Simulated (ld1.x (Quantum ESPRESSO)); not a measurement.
# Pseudopotential generation for dysprosium: TM, PBEsol

Task: generate the file, and judge it by its errors in other configurations, its logarithmic derivatives, its ghosts and its cutoff.

The numbers are computed with ld1.x (Quantum ESPRESSO) 7.5 (PBEsol, scalar-relativistic, spin-unpolarised reference atom).

### 1 Starting point

The settings as typed:

```
element                 : dysprosium (Dy, Z = 66)
type                    : norm-conserving Troullier–Martins (Kleinman–Bylander form)
frozen core             : [Xe]
valence charge          : 12
reference configuration : 4f9 5d1 6s2 6p0
partial waves           : 6s (bound): rc 2.70 bohr; 6p (bound, empty): rc 4.00 bohr; 5d (bound): rc 2.65 bohr; 4f (bound): rc 1.30 bohr
local potential         : all-electron potential smoothed inside 3.70 bohr (lloc = -2)
core correction         : not asked for
```

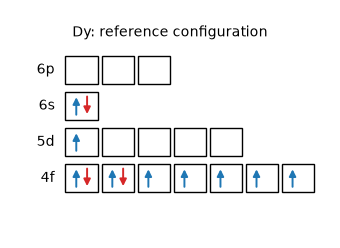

The outer shells as boxes. The arrows follow Hund's rule for the drawing; the calculation itself is spin-unpolarised.

### 2 Generating the potential

File Dy.in:

```
 &input
   title='Dy', zed=66., rel=1, dft='PBESOL', iswitch=3,
   config='[Xe] 4f9 5d1 6s2 6p0',
   nld=4, rlderiv=4.35, eminld=-3.0, emaxld=5.0, deld=0.02
 /
 &inputp
   pseudotype=2, tm=.true., lloc=-2, rcloc=3.70,
   nlcc=.false.,
   file_pseudopw='Dy.UPF', file_wfcaegen='ae.wfc', file_wfcncgen='nc.wfc', file_beta='beta', file_chi='chi'
 /
4
6S  1  0   2.00   0.00  2.70  2.70  0.0
6P  2  1   0.00   0.00  4.00  4.00  0.0
5D  3  2   1.00   0.00  2.65  2.65  0.0
4F  4  3   9.00   0.00  1.30  1.30  0.0
 &test
   configts(1)='4f9 5d1 6s2 6p0'
 /
```

Run with:

```bash
$ ld1.x < Dy.in > Dy.out
```

Output in Dy.out (without the banner and most projector matrices):

```text
     Program LD1 v.7.5
     --------------------------- All-electron run ----------------------------

     Dy
     scalar relativistic calculation

     atomic number is 66.00
     dft =PBESOL   lsd =0 sic =0 latt =0  beta=0.20 tr2=1.0E-14
     Exchange-correlation= PBESOL
                           (   1   4  10   8   0   0   0)
     mesh =1265 r(mesh) = 100.51885 a.u. xmin = -7.00 dx = 0.01250
     1 Ry =  13.60569312 eV, c = 137.03599908

     n l     nl                  e(Ry)          e(Ha)          e(eV)
     1 0     1S 1( 2.00)     -3943.0213     -1971.5107    -53647.5384
     2 0     2S 1( 2.00)      -657.0612      -328.5306     -8939.7729
     2 1     2P 1( 6.00)      -583.0953      -291.5477     -7933.4161
     3 0     3S 1( 2.00)      -146.6955       -73.3478     -1995.8945
     3 1     3P 1( 6.00)      -123.9943       -61.9972     -1687.0285
     4 0     4S 1( 2.00)       -29.4284       -14.7142      -400.3932
     4 1     4P 1( 6.00)       -21.9449       -10.9724      -298.5755
     3 2     3D 1(10.00)       -94.7964       -47.3982     -1289.7705
     5 0     5S 1( 2.00)        -3.8848        -1.9424       -52.8549
     5 1     5P 1( 6.00)        -2.0966        -1.0483       -28.5251
     4 2     4D 1(10.00)       -11.7561        -5.8780      -159.9495
     4 3     4F 1( 9.00)        -0.6778        -0.3389        -9.2220
     5 2     5D 1( 1.00)        -0.1715        -0.0858        -2.3340
     6 0     6S 1( 2.00)        -0.3150        -0.1575        -4.2858
     6 1     6P 1( 0.00)        -0.0964        -0.0482        -1.3115

     final scf error:  5.1E-15 reached in  31 iterations

     Etot =  -24306.163866 Ry,  -12153.081933 Ha, -330702.206564 eV

     Ekin =   26224.033980 Ry,   13112.016990 Ha,  356796.158775 eV
     Encl =  -59463.403330 Ry,  -29731.701665 Ha, -809040.817752 eV
     Eh   =    9450.398563 Ry,    4725.199282 Ha,  128579.222739 eV
     Exc  =    -517.193080 Ry,    -258.596540 Ha,   -7036.770325 eV

     normalization and overlap integrals

     s(1S/1S) =  1.000000  <r> =   0.0211  <r2> =    0.0006  r(max) =   0.0134
     s(2S/2S) =  1.000000  <r> =   0.0898  <r2> =    0.0095  r(max) =   0.0760
     s(2P/2P) =  1.000000  <r> =   0.0795  <r2> =    0.0077  r(max) =   0.0614
     s(3S/3S) =  1.000000  <r> =   0.2346  <r2> =    0.0629  r(max) =   0.2145
     s(3P/3P) =  1.000000  <r> =   0.2335  <r2> =    0.0632  r(max) =   0.2118
     s(4S/4S) =  1.000000  <r> =   0.5295  <r2> =    0.3165  r(max) =   0.4955
     s(4P/4P) =  1.000000  <r> =   0.5609  <r2> =    0.3579  r(max) =   0.5145
     s(3D/3D) =  1.000000  <r> =   0.2122  <r2> =    0.0529  r(max) =   0.1734
     s(5S/5S) =  1.000000  <r> =   1.2818  <r2> =    1.8494  r(max) =   1.1449
     s(5P/5P) =  1.000000  <r> =   1.5086  <r2> =    2.5901  r(max) =   1.2974
     s(4D/4D) =  1.000000  <r> =   0.6077  <r2> =    0.4286  r(max) =   0.5341
     s(4F/4F) =  1.000000  <r> =   0.8176  <r2> =    0.8842  r(max) =   0.5341
     s(5D/5D) =  1.000000  <r> =   2.8408  <r2> =   10.0899  r(max) =   1.9114
     s(6S/6S) =  1.000000  <r> =   3.8692  <r2> =   17.0253  r(max) =   3.2718
     s(6P/6P) =  1.000000  <r> =   5.5003  <r2> =   35.0560  r(max) =   4.4720

     ------------------------ End of All-electron run ------------------------

     --------------------- Generating NC pseudopotential ---------------------

      Generating local potential from pseudized AE potential:
      Matching radius rcloc =   3.7000
      Enforcing V''(0)=0 (lloc=-2)

      Local pseudo, rcloc= 3.707 Estimated cut-off energy=     2.24 Ry

      Wfc   6S  rcut= 2.679  Using Troullier-Martins method

      Wfc   6P  rcut= 3.996  Using Troullier-Martins method

      Wfc   5D  rcut= 2.679  Using Troullier-Martins method

      Wfc   4F  rcut= 1.297  Using Troullier-Martins method

     ------------------- End of pseudopotential generation -------------------

     [... the all-electron block is printed once more ...]


     Computing logarithmic derivative in   4.33454
     Message from routine run_pseudo:
     Warning: convergence not achieved
     Computing logarithmic derivative in   4.33454
     Computing the partial wave expansion
     R is outside the sphere for l=    0 j= 0.00
     R is outside the sphere for l=    1 j= 0.00
     R is outside the sphere for l=    2 j= 0.00
     R is outside the sphere for l=    3 j= 0.00

     ---------------------- Testing the pseudopotential ----------------------

     Dy
     scalar relativistic calculation

     atomic number is 66.00   valence charge is 12.00
     dft =PBESOL   lsd =0 sic =0 latt =0  beta=0.20 tr2=1.0E-14
     mesh =1265 r(mesh) = 100.51885 xmin = -7.00 dx = 0.01250

     n l     nl             e AE (Ry)        e PS (Ry)    De AE-PS (Ry)
     4 3     4F   1( 9.00)       -0.67780       -0.67781        0.00000
     3 2     5D   1( 1.00)       -0.17155       -0.17155        0.00000
     1 0     6S   1( 2.00)       -0.31500       -0.31500        0.00000
     2 1     6P   1( 0.00)       -0.09639       -0.09639       -0.00000

     eps = 2.3E-11  iter =201

     Etot =  -24306.163866 Ry,  -12153.081933 Ha, -330702.206564 eV
     Etotps =  -109.481650 Ry,     -54.740825 Ha,   -1489.573729 eV

     Ekin =     286.548834 Ry,     143.274417 Ha,    3898.695507 eV
     Encl =    -206.545492 Ry,    -103.272746 Ha,   -2810.194577 eV
     Ehrt =     107.720321 Ry,      53.860160 Ha,    1465.609626 eV
     Ecxc =     -16.933710 Ry,      -8.466855 Ha,    -230.394858 eV
     Epseu=    -280.271603 Ry,    -140.135802 Ha,   -3813.289427 eV

     ---------------------- End of pseudopotential test ----------------------
```

Run time: 3.9 s. Hardware: 1 thread of Neoverse-V1, shared host. (Generation and the later configuration tests together.)

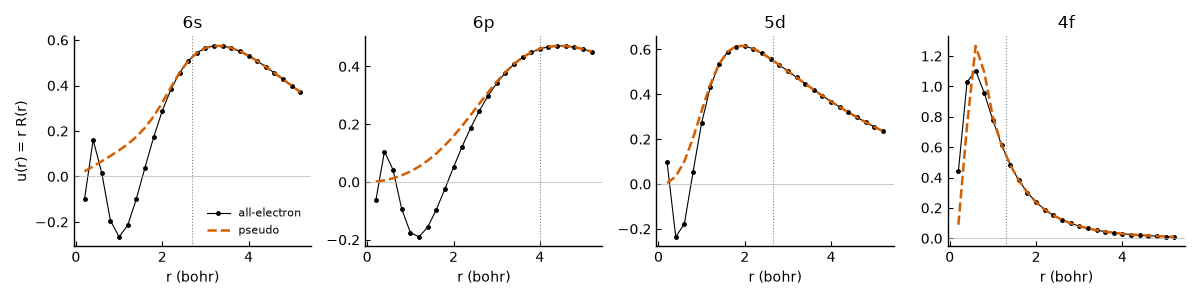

All-electron and pseudo partial waves (6s, 6p, 5d, 4f), with the matching radii dotted. The curves join 26 sampled radii, too few to resolve the innermost nodes.

(Continued in part 2 of 2.)
